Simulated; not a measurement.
# Re2P: candidate structures, part 4 of 4

Which of 2 starting structures gives the lowest energy for Re2P? Each is relaxed alike.

DFT PBE, scalar-relativistic, plane waves, PAW.

## (8) Full relaxation (candidate B)

File input.yaml:

```yaml
crystal:
  lattice:
    - [0.0, 3.6568461153, 3.6568461153]
    - [3.6568461153, 0.0, 3.6568461153]
    - [3.6568461153, 3.6568461153, 0.0]
  atoms:
    - { symbol: Re, position: [0.125, 0.125, 0.125] }
    - { symbol: Re, position: [0.625, 0.125, 0.125] }
    - { symbol: Re, position: [0.125, 0.125, 0.625] }
    - { symbol: Re, position: [0.125, 0.625, 0.125] }
    - { symbol: P, position: [0.5, 0.5, 0.5] }
    - { symbol: P, position: [0.75, 0.75, 0.75] }
basis:
  ecutwfc: 420
kpoints:
  mp_grid: { grid: [10, 10, 10] }
hamiltonian:
  xc: pbe
scf:
  occupations: { method: gaussian, width: 0.1 }
output:
  forces: true
  stress: true
  eigenvalues: true
relax:
  adjacent_minimum: "off"
  f_tol: 0.01
  max_steps: 80
  cell: { stress_tol: 0.05 }
```

The run is started by

```console
$ dft run input.yaml --threads 1 --pin off --max-ram 2560MiB --backend cpu --events-out ev --progress --plain --runs-dir out
```

The log of the run:

```text
Warning: RAYON_NUM_THREADS=1 ignored (pool sized by the plan → 1); use --threads N
Engine: dft, aarch64-unknown-linux-gnu
Pseudopotentials: kind: paw
Pseudopotential: Re, paw, valence charge 15, recommended cutoff 420 eV (normal), Re.paw
Pseudopotential: P, paw, valence charge 5, recommended cutoff 420 eV (normal), P.paw
Functional definition: PBE
  parameter kappa = 0.804
  parameter beta = 0.06672455060314922
  exchange = pbe_x(kappa = kappa, mu = beta*pi^2/3)
  correlation = pbe_c(beta = beta)
Crystal: 6 atoms, lattice volume = 97.803 Å³
Basis set: ecut = 420 eV, 1917 PW (Γ), exchange–correlation on 72×72×72 points (8 copies of the dense FFT grid, shifted against one another)
Bands: 42, of which v1, the nominal top of the filled ones, is band 35 counted from 1 (34 counted from 0)
Symmetry: 48 space group operations
Space group: Fd-3m (ITA 227), of the structure as read, at distance tolerance 4.6e-5 Å
k-points: 47 of 1000
Non-local potential: Re, projectors of the file, l = 0: 3, l = 1: 2, l = 2: 2, l = 3: 1
Non-local potential: P, projectors of the file, l = 0: 2, l = 1: 2, l = 2: 2
PAW form: soft (Blöchl's): semilocal exchange-correlation on the pseudo side does not see the compensation charge
PAW one-centre angular grid: Re, 590 points (default); XC on 64 Gauss nodes
PAW one-centre angular grid: P, 110 points (default); XC on 64 Gauss nodes
Initial density: superposition of atomic densities (neutral atoms: chi_scale 0, normalization atom), corrected by the library's trained network
Initial wavefunctions: pseudopotential atomic-orbital guess
Functional: x = pbe(κ = 0.804, μ = 0.2195149727645171), c = pbe(β = 0.06672455060314922)
SCF iter   1: F=—  HF=-44977.292809 eV  |F-HF|=—  |Δ(HF+E_count)|=         —  Δρ=4.98e-3  dr2=1.16e-2  ethr=1.77e-3  ⟨swp⟩=5.8  Hψ=7058  notcnv=0
preconditioner: auto → Kerker (q_TF=auto, 2.580 Å⁻¹)  [metal: Δε(μ)=0.067 eV  Ē_g=5.520 eV  σ=0.100 eV  W_gap=0.36  n_scr=26 (ndim 8)  ℏωp=23.1 eV  f_vac=0.000  D(μ)=4.23/eV (n_scr^D=26)]
SCF iter   2: F=—  HF=-44977.292857 eV  |F-HF|=—  |Δ(HF+E_count)|=   4.79e-5  Δρ=2.78e-3  dr2=3.92e-3  ethr=1.66e-5  ⟨swp⟩=1.9  Hψ=2695  notcnv=0
SCF iter   3: F=—  HF=-44977.292730 eV  |F-HF|=—  |Δ(HF+E_count)|=   1.26e-4  Δρ=2.81e-4  dr2=7.54e-5  ethr=5.59e-6  ⟨swp⟩=2.7  Hψ=2822  notcnv=0
SCF iter   4: F=—  HF=-44977.292700 eV  |F-HF|=—  |Δ(HF+E_count)|=   3.05e-5  Δρ=6.72e-5  dr2=3.64e-6  ethr=1.08e-7  ⟨swp⟩=2.1  Hψ=2752  notcnv=0
iter 5 did not close the SCF: its close was put off for the readings that it lacked (scf_convergence_deferred on its scf_iter line)
SCF iter   5: F=-44977.292700 eV  HF=-44977.292700 eV  |F-HF|=1.71e-8  |Δ(HF+E_count)|=   1.86e-7  Δρ=9.40e-6  dr2=7.59e-8  ethr=5.20e-9  ⟨swp⟩=2.1  Hψ=2613  notcnv=0
SCF iter   6: F=-44977.292700 eV  HF=-44977.292700 eV  |F-HF|=3.64e-10  |Δ(HF+E_count)|=   1.63e-8  Δρ=1.95e-6  dr2=2.20e-9  ethr=1.08e-10  ⟨swp⟩=5.9  Hψ=7390  notcnv=0
SCF 1 converged in 6 iterations: F = -44977.292700 eV  dr2 = 2.20e-9
relax step   1: F+E_penalty+E_count = -44977.29269983 eV  Δ(F+E_penalty+E_count) = +0.000e0 eV  max|allowed force component| = 3.701e-17 eV/Å  Δτ_max = 0.0000 Å  P = +1.230 GPa  Ω = 97.803 Å³  (6 SCF iters, dr2 threshold 1.00e-7 eV, accepted)
Crystal: 6 atoms, lattice volume = 99.115 Å³
Initial density: handed on by an earlier stage of this run
Initial wavefunctions: those handed on with the density
iter 1 solved again at ethr=6.13e-6 eV; its pass at ethr=3.10e-3 eV (dr2=4.29e-3 eV) is discarded
SCF iter   1: F=—  HF=-44977.291421 eV  |F-HF|=—  |Δ(HF+E_count)|=         —  Δρ=1.11e-3  dr2=4.12e-3  ethr=6.13e-6  ⟨swp⟩=1.0  Hψ=8776  notcnv=0
preconditioner: auto → Kerker (q_TF=auto, 2.575 Å⁻¹)  [metal: Δε(μ)=0.047 eV  Ē_g=5.454 eV  σ=0.100 eV  W_gap=0.25  n_scr=26 (ndim 8)  ℏωp=23.0 eV  f_vac=0.000  D(μ)=4.40/eV (n_scr^D=26)]
SCF iter   2: F=—  HF=-44977.290903 eV  |F-HF|=—  |Δ(HF+E_count)|=   5.18e-4  Δρ=6.29e-4  dr2=1.39e-3  ethr=5.88e-6  ⟨swp⟩=1.0  Hψ=1976  notcnv=0
SCF iter   3: F=—  HF=-44977.290619 eV  |F-HF|=—  |Δ(HF+E_count)|=   2.84e-4  Δρ=1.00e-4  dr2=1.32e-5  ethr=1.98e-6  ⟨swp⟩=2.0  Hψ=2624  notcnv=0
SCF iter   4: F=—  HF=-44977.290603 eV  |F-HF|=—  |Δ(HF+E_count)|=   1.59e-5  Δρ=1.94e-5  dr2=4.29e-7  ethr=1.88e-8  ⟨swp⟩=2.1  Hψ=2850  notcnv=0
iter 5 did not close the SCF: its close was put off for the readings that it lacked (scf_convergence_deferred on its scf_iter line)
SCF iter   5: F=-44977.290603 eV  HF=-44977.290603 eV  |F-HF|=3.76e-9  |Δ(HF+E_count)|=   3.92e-8  Δρ=4.39e-6  dr2=1.90e-8  ethr=6.14e-10  ⟨swp⟩=2.6  Hψ=2778  notcnv=0
SCF iter   6: F=-44977.290603 eV  HF=-44977.290603 eV  |F-HF|=7.28e-11  |Δ(HF+E_count)|=   1.03e-9  Δρ=6.73e-7  dr2=3.38e-10  ethr=2.72e-11  ⟨swp⟩=1.2  Hψ=4915  notcnv=0
SCF 2 converged in 6 iterations: F = -44977.290603 eV  dr2 = 3.38e-10
relax step   2: F+E_penalty+E_count = -44977.29060324 eV  Δ(F+E_penalty+E_count) = +2.097e-3 eV  max|allowed force component| = 2.683e-16 eV/Å  Δτ_max = 0.0000 Å  P = -1.495 GPa  Ω = 99.115 Å³  energy of the carried Pulay correction = -8.753e-4 eV  (6 SCF iters, dr2 threshold 6.00e-7 eV, rejected (line search))
Crystal: 6 atoms, lattice volume = 98.390 Å³
iter 1 solved again at ethr=1.75e-6 eV; its pass at ethr=3.10e-3 eV (dr2=1.22e-3 eV) is discarded
SCF iter   1: F=—  HF=-44977.294773 eV  |F-HF|=—  |Δ(HF+E_count)|=         —  Δρ=6.05e-4  dr2=1.21e-3  ethr=1.75e-6  ⟨swp⟩=2.1  Hψ=8593  notcnv=0
preconditioner: auto → Kerker (q_TF=auto, 2.578 Å⁻¹)  [metal: Δε(μ)=0.063 eV  Ē_g=5.489 eV  σ=0.100 eV  W_gap=0.34  n_scr=26 (ndim 8)  ℏωp=23.1 eV  f_vac=0.000  D(μ)=4.29/eV (n_scr^D=26)]
SCF iter   2: F=—  HF=-44977.294620 eV  |F-HF|=—  |Δ(HF+E_count)|=   1.54e-4  Δρ=3.39e-4  dr2=3.96e-4  ethr=1.73e-6  ⟨swp⟩=1.0  Hψ=1976  notcnv=0
SCF iter   3: F=—  HF=-44977.294534 eV  |F-HF|=—  |Δ(HF+E_count)|=   8.56e-5  Δρ=5.53e-5  dr2=5.43e-6  ethr=5.66e-7  ⟨swp⟩=2.0  Hψ=2619  notcnv=0
SCF iter   4: F=—  HF=-44977.294522 eV  |F-HF|=—  |Δ(HF+E_count)|=   1.23e-5  Δρ=1.17e-5  dr2=1.29e-7  ethr=7.75e-9  ⟨swp⟩=2.0  Hψ=2758  notcnv=0
SCF iter   5: F=—  HF=-44977.294522 eV  |F-HF|=—  |Δ(HF+E_count)|=   1.31e-8  Δρ=2.50e-6  dr2=6.53e-9  ethr=1.85e-10  ⟨swp⟩=2.0  Hψ=2661  notcnv=0
SCF iter   6: F=—  HF=-44977.294522 eV  |F-HF|=—  |Δ(HF+E_count)|=  4.73e-10  Δρ=3.71e-7  dr2=9.99e-11  ethr=9.33e-12  ⟨swp⟩=2.0  Hψ=2828  notcnv=0
SCF iter   7: F=-44977.294522 eV  HF=-44977.294522 eV  |F-HF|=4.37e-11  |Δ(HF+E_count)|=  3.64e-11  Δρ=5.95e-8  dr2=2.94e-12  ethr=1.00e-12  ⟨swp⟩=4.0  Hψ=6321  notcnv=0
the search or the solves at the SCF's close seem to have found levels that the self-consistency loop had missed (the run counts 1). By its estimate they hold under 1e-12 electrons; where the run keeps them, the occupations were computed again with them
SCF 3 converged in 7 iterations: F = -44977.294522 eV  dr2 = 2.94e-12
relax step   3: F+E_penalty+E_count = -44977.29452173 eV  Δ(F+E_penalty+E_count) = -1.822e-3 eV  max|allowed force component| = 2.097e-16 eV/Å  Δτ_max = 0.0000 Å  P = -0.015 GPa  Ω = 98.390 Å³  energy of the carried Pulay correction = -3.936e-4 eV  (7 SCF iters, accepted)
Initial wavefunctions: pseudopotential atomic-orbital guess (no wavefunctions were taken with the density)
iter 1 solved again at ethr=3.89e-8 eV; its pass at ethr=3.10e-3 eV (dr2=2.73e-5 eV) is discarded
SCF iter   1: F=—  HF=-44977.294884 eV  |F-HF|=—  |Δ(HF+E_count)|=         —  Δρ=1.76e-5  dr2=4.38e-8  ethr=3.89e-8  ⟨swp⟩=3.7  Hψ=12752  notcnv=0
preconditioner: auto → Kerker (q_TF=auto, 2.578 Å⁻¹)  [metal: Δε(μ)=0.061 eV  Ē_g=5.491 eV  σ=0.100 eV  W_gap=0.33  n_scr=26 (ndim 8)  ℏωp=23.1 eV  f_vac=0.000  D(μ)=4.30/eV (n_scr^D=26)]
SCF iter   2: F=—  HF=-44977.294869 eV  |F-HF|=—  |Δ(HF+E_count)|=   1.48e-5  Δρ=9.06e-6  dr2=1.08e-8  ethr=6.26e-11  ⟨swp⟩=2.0  Hψ=3484  notcnv=0
iter 3 did not close the SCF: its close was put off for the readings that it lacked (scf_convergence_deferred on its scf_iter line)
SCF iter   3: F=-44977.294869 eV  HF=-44977.294869 eV  |F-HF|=2.91e-11  |Δ(HF+E_count)|=   2.52e-9  Δρ=5.06e-7  dr2=5.75e-11  ethr=1.55e-11  ⟨swp⟩=2.6  Hψ=3479  notcnv=0
iter 4 did not close the SCF: its close was put off for the readings that it lacked (scf_convergence_deferred on its scf_iter line)
SCF iter   4: F=-44977.294869 eV  HF=-44977.294869 eV  |F-HF|=2.18e-11  |Δ(HF+E_count)|=  4.37e-11  Δρ=1.15e-7  dr2=5.14e-12  ethr=1.00e-12  ⟨swp⟩=1.0  Hψ=1974  notcnv=0
iter 5 did not close the SCF: its close was put off for the readings that it lacked (scf_convergence_deferred on its scf_iter line)
SCF iter   5: F=-44977.294869 eV  HF=-44977.294869 eV  |F-HF|=2.18e-11  |Δ(HF+E_count)|=  1.46e-11  Δρ=1.85e-8  dr2=2.23e-13  ethr=1.00e-12  ⟨swp⟩=1.0  Hψ=1974  notcnv=0
iter 6 did not close the SCF: its close was put off for the readings that it lacked (scf_convergence_deferred on its scf_iter line)
SCF iter   6: F=-44977.294869 eV  HF=-44977.294869 eV  |F-HF|=0.00e0  |Δ(HF+E_count)|=    0.00e0  Δρ=3.65e-9  dr2=1.19e-14  ethr=1.00e-12  ⟨swp⟩=1.0  Hψ=1974  notcnv=0
SCF iter   7: F=-44977.294869 eV  HF=-44977.294869 eV  |F-HF|=2.18e-11  |Δ(HF+E_count)|=  2.91e-11  Δρ=1.00e-9  dr2=1.07e-15  ethr=1.00e-12  ⟨swp⟩=1.0  Hψ=4137  notcnv=0
SCF 4 converged in 7 iterations: F = -44977.294869 eV  dr2 = 1.07e-15
relax step   4: F+E_penalty+E_count = -44977.29486934 eV  Δ(F+E_penalty+E_count) = -3.476e-4 eV  max|allowed force component| = 1.727e-16 eV/Å  Δτ_max = 0.0000 Å  P = -0.014 GPa  Ω = 98.390 Å³  stress off target by 1.45e-2 GPa  SCF on the basis re-selected at this cell (its energy is not comparable with the rows above)  (7 SCF iters)
basis re-selected at this cell: Δ(F+E_penalty+E_count) = -3.476e-4 eV, ΔP = +0.001 GPa vs the last step (what re-selecting the basis moved, of the pressure what is left beyond the Pulay correction that the steps carried, after the strain that the cell walked since its last selection, with what the two solves' SCF thresholds leave and, on support functions, any second-order correction that the steps lacked; it is no measure of the basis error at this ecutwfc). This SCF's stress stands 1.45e-2 GPa from its target on what of the cell is left free (relax.cell.stress_tol is 5.00e-2 GPa) and its largest allowed force component is 1.73e-16 eV/Å (relax.f_tol is 1.00e-2 eV/Å): within both
SCF converged after 7 iterations
Free energy (F): -44977.294869 eV
Harris-Foulkes:  -44977.294869 eV  (|F-HF|=2.18e-11)
Internal energy: -44977.273353 eV  (E = F + TS)
E sigma→0 (E₀):  -44977.284111 eV
Entropy (-TS):   -0.021516 eV (-3.586 meV/atom)
Fermi energy:    17.816194 eV
--- Per-component energies (eV) ---
  E_band       = -577.582817
  E_kinetic    = 2295.116589
  E_local      = -5150.069447  (includes V_loc(G=0)·N_el)
  E_nonlocal   = 268.536996
  E_hartree    = 1964.415975
  E_xc         = -1731.862063
  E_vxc        = -1329.074226  (∫ρ·V_xc dr)
  E_paw        = -35776.437506  (= ΣΔE_a)
  E_vpaw       = -590.924391  (= ΣTr[D̂ρ^β])
  E_aug_tail   = -0.000287  (compensation charges beyond the density's cutoff)
  E_ewald      = -6846.973610
  E_smearing   = -0.021516  (= −TS)
  E_closure    = 0.000000  (closes the sum)
  Σ components = -44977.294869   (vs F -44977.294869, Δ=0.00e0)
--- Forces (eV/Å), atoms counted from 1 ---
  atom   1  Re     0.00000000    -0.00000000     0.00000000
  atom   2  Re     0.00000000     0.00000000     0.00000000
  atom   3  Re     0.00000000    -0.00000000    -0.00000000
  atom   4  Re     0.00000000    -0.00000000     0.00000000
  atom   5  P     -0.00000000     0.00000000    -0.00000000
  atom   6  P     -0.00000000     0.00000000     0.00000000
  max |Σ_I F_I| component: 8.33e-17 eV/Å
--- Stress (GPa, compression-positive) ---
       -0.014499       0.000000       0.000000
        0.000000      -0.014499      -0.000000
        0.000000       0.000000      -0.014499
  P = ⅓ Tr σ = -0.0145 GPa (-0.145 kbar)
--- Band table (eV; the first three rows and the last of 47) ---
  k-point 0: bands = ["-62.6603", "-62.4929", "-62.4929", "-62.4929", "-25.7528", "-24.9203", "-24.9203", "-24.9203", "-24.6638", "-24.6638", "-24.0532", "-24.0532", "-24.0532", "-23.8863", "-23.8863", "-23.8863", "4.8356", "8.8649", "9.0996", "11.3949", "11.3949", "11.3949", "12.1063", "12.1063", "12.1063", "13.6588", "13.6588", "15.2231", "15.2231", "15.2231", "16.6670", "18.6285", "18.6285", "18.6285", "18.7444", "18.7444", "18.7444", "19.0099", "19.0099", "19.6092", "19.6092", "19.6092"]
  k-point 1: bands = ["-62.6573", "-62.4960", "-62.4929", "-62.4929", "-25.7267", "-24.9137", "-24.9082", "-24.9082", "-24.6579", "-24.6579", "-24.0677", "-24.0677", "-24.0531", "-23.9256", "-23.8918", "-23.8918", "4.9150", "8.6626", "9.1972", "11.4682", "11.4682", "11.6692", "12.1049", "12.1706", "12.1706", "13.6945", "13.6945", "14.7318", "15.1840", "15.1840", "17.1797", "18.4243", "18.4243", "18.5263", "18.7005", "18.7005", "18.7252", "19.0369", "19.0369", "19.1681", "19.1681", "19.5819"]
  k-point 2: bands = ["-62.6488", "-62.5047", "-62.4929", "-62.4929", "-25.6550", "-24.8907", "-24.8771", "-24.8771", "-24.6368", "-24.6368", "-24.1142", "-24.1142", "-24.0531", "-24.0375", "-23.9031", "-23.9031", "5.1439", "8.2334", "9.4453", "11.6798", "11.6798", "11.8790", "12.3376", "12.3376", "12.4591", "13.7868", "13.7868", "14.2286", "15.1123", "15.1123", "17.5046", "17.6045", "17.6045", "18.2202", "18.6758", "18.7403", "18.7403", "18.8033", "18.8033", "19.3194", "19.3510", "19.3510"]
  k-point 46: bands = ["-62.5771", "-62.5771", "-62.4929", "-62.4929", "-25.0869", "-25.0869", "-24.6762", "-24.6762", "-24.4685", "-24.4685", "-24.4429", "-24.4429", "-24.2038", "-24.2038", "-24.0259", "-24.0259", "6.7539", "6.7539", "10.8314", "10.8314", "12.7041", "12.7041", "13.0807", "13.0807", "13.6524", "13.6524", "14.3131", "14.3131", "15.1639", "15.1639", "16.3713", "16.3713", "16.6405", "16.6405", "17.0910", "17.0910", "17.6963", "17.6963", "19.5415", "19.5415", "19.7588", "19.7588"]
--- Relaxed structure (3 steps of the walk, 2 accepted, 1 SCFs on fresh bases) ---
  F+E_penalty+E_count = -44977.29486934 eV   max|allowed force component| = 1.727e-16 eV/Å   (the final SCF, on the basis selected at the relaxed cell)
  cell:  # Å, volume = 98.3905 Å³
    - [-1.1464587074015077e-34, 3.6641591813838468, 3.6641591813838468]
    - [3.6641591813838468, 1.2738430082238973e-34, 3.6641591813838468]
    - [3.6641591813838468, 3.6641591813838468, -3.741913836657699e-35]
  atoms:
    - { symbol: Re, position: [0.12499999999999999, 0.12499999999999999, 0.12499999999999999] }
    - { symbol: Re, position: [0.625, 0.125, 0.125] }
    - { symbol: Re, position: [0.12499999999999999, 0.12499999999999999, 0.625] }
    - { symbol: Re, position: [0.125, 0.625, 0.125] }
    - { symbol: P, position: [0.49999999999999994, 0.49999999999999994, 0.49999999999999994] }
    - { symbol: P, position: [0.75, 0.75, 0.75] }
```

Run time: 52 s. Hardware: 1 thread of Arm Neoverse V1, shared host; peak memory 0.44 GiB.

Step by step:

```
step  E - E(step 1) (eV/cell)  largest force component (eV/Å)  pressure (GPa)  volume (Å³)
   1                   0.0000                          0.0000            1.23        97.80
   2                   0.0021                          0.0000           -1.49        99.11
   3                  -0.0018                          0.0000           -0.02        98.39
   4                  -0.0022                          0.0000           -0.01        98.39
```

Step 1 is the start. Step 4 repeats the geometry before it on a plane-wave basis chosen anew for that cell, so its energy need not be comparable with the rows above. Step 2 was tried and not accepted.

Lengths and angles in the start's conventional setting:

|  | before | after | change |
| --- | --- | --- | --- |
| a (Å) | 7.314 | 7.328 | +0.2 % |
| b (Å) | 7.314 | 7.328 | +0.2 % |
| c (Å) | 7.314 | 7.328 | +0.2 % |
| volume (Å³/atom) | 16.30 | 16.40 | +0.6 % |
| shortest distance (Å) | 2.586 | 2.591 | +0.2 % |
| space group (0.01 Å) | Fd-3m | Fd-3m | same |

The run keeps the 48 symmetry operations of the start, so it could not have lowered the symmetry.

## (9) Variant: xc revpbe, hubbard.sites [{species: Re, l: d, u_eff: 6.0}], hubbard.double_counting fll, ecutwfc left out

File input.yaml:

```yaml
crystal:
  lattice:
    - [0.0, 3.6641591814, 3.6641591814]
    - [3.6641591814, 0.0, 3.6641591814]
    - [3.6641591814, 3.6641591814, 0.0]
  atoms:
    - { symbol: Re, position: [0.125, 0.125, 0.125] }
    - { symbol: Re, position: [0.625, 0.125, 0.125] }
    - { symbol: Re, position: [0.125, 0.125, 0.625] }
    - { symbol: Re, position: [0.125, 0.625, 0.125] }
    - { symbol: P, position: [0.5, 0.5, 0.5] }
    - { symbol: P, position: [0.75, 0.75, 0.75] }
kpoints:
  mp_grid: { grid: [10, 10, 10] }
hamiltonian:
  xc: revpbe
  hubbard: { sites: [{ species: Re, l: d, u_eff: 6.0 }], double_counting: fll }
scf:
  occupations: { method: gaussian, width: 0.1 }
output:
  forces: true
  eigenvalues: true
  stress: true
```

The run is started by

```console
$ dft run input.yaml --threads 1 --pin off --max-ram 2560MiB --backend cpu --events-out ev --progress --plain --runs-dir out
```

The log of the run, shortened:

```text
Warning: RAYON_NUM_THREADS=1 ignored (pool sized by the plan → 1); use --threads N
Re: projections on atomic orbitals take those of the free atom [Kr 4d10 4f14] 5s2 5p6 5d5 6s2, of charge +0.00 (hamiltonian.pseudopotentials.projection_atoms); the dataset's partial waves leave at most 7.1e-5 of an orbital's norm unspanned inside its sphere
[...]
  atom   3  Re     0.00000000    -0.00000000     0.00000000
  atom   4  Re     0.00000000    -0.00000000     0.00000000
  atom   5  P      0.00000000    -0.00000000    -0.00000000
  atom   6  P     -0.00000000    -0.00000000     0.00000000
[...]
--- Stress (GPa, compression-positive) ---
        1.609647      -0.000000      -0.000000
        0.000000       1.609647       0.000000
        0.000000      -0.000000       1.609647
  P = ⅓ Tr σ = 1.6096 GPa (16.096 kbar)
--- Band table (eV; the first three rows and the last of 47) ---
[...]
Occupation matrices written to <dir>
```

Run time: 19 s. Hardware: 1 thread of Arm Neoverse V1, shared host; peak memory 0.56 GiB.

| run | ending | energy change | pressure (GPa) | gap (eV) | force (eV/Å) | cycles | time |
| --- | --- | --- | --- | --- | --- | --- | --- |
| step 8 | converged | - | 0.0 | 0.00 | 0.00 | - | 52 s |
| variant | converged | not comparable | 1.6 | 0.00 | 0.00 | 9 | 19 s |

After a change of functional the difference of the totals has no physical meaning; the pressure goes from 0.0 to 1.6 GPa. The Hubbard U changed too.

## (10) What came out

The summary covers parts 1 to 4.

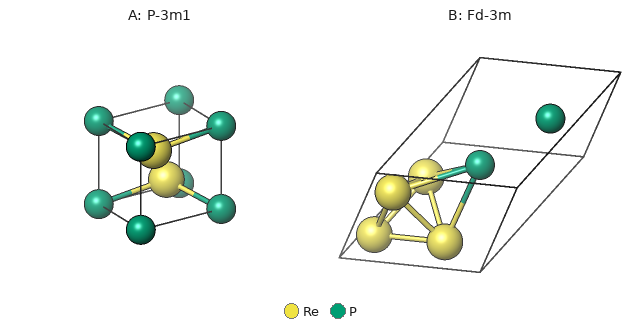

The relaxed structures, one cell each, at one scale.

Formation energies count from the elements, computed with the same settings in runs not shown here.

```
candidate                                    start  space group at the end  atoms  volume (Å³/atom)  energy above the lowest (meV/atom)  gap on the mesh (eV)  formation energy (eV/atom)
        A               YCd2 type (P-3m1, No. 164)                   P-3m1      3             14.03                                 0.0                  0.00                      +0.025
        B  cubic Laves (C15) type (Fd-3m, No. 227)                   Fd-3m      6             16.40                              1036.3                  0.00                      +1.062
```

What this shows: A (P-3m1) is lowest, 1036 meV/atom under B. Other structures, not tried here, may lie lower. The lowest formation energy here, +0.03 eV/atom, is positive, so the elements lie lower than the structures tried; another structure of the compound can lie lower. Spin-orbit coupling is left out for Re.
